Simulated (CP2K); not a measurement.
# Hydroxyacetylene: bond lengths and angles

Hydroxyacetylene (C₂H₂O), its geometry optimised with PBE in CP2K. Hydrogen atoms carry no label.

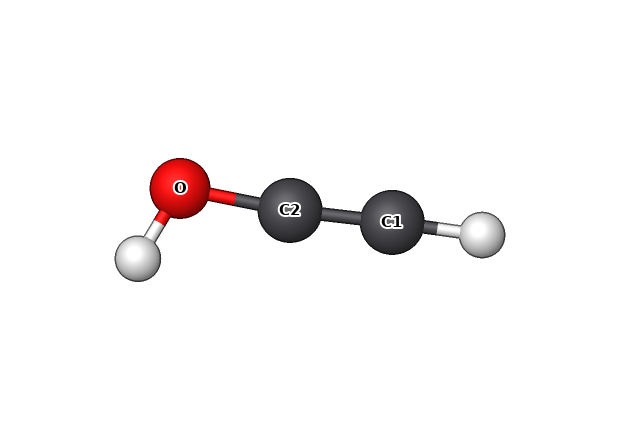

Among the bonds without hydrogen the shortest is a C–C bond with 1.210 Å, the longest a C–O bond with 1.320 Å.

```
 bond  length (Å)
C1–C2       1.210
 C2–O       1.320
```

```
  angle  degrees
C1–C2–O    175.3
```

Measured cost: 98 s on 2 threads of Arm Neoverse V1, shared host (CP2K, relaxation, PBE, C2H2O, 5 atoms, basis TZV2P-MOLOPT).
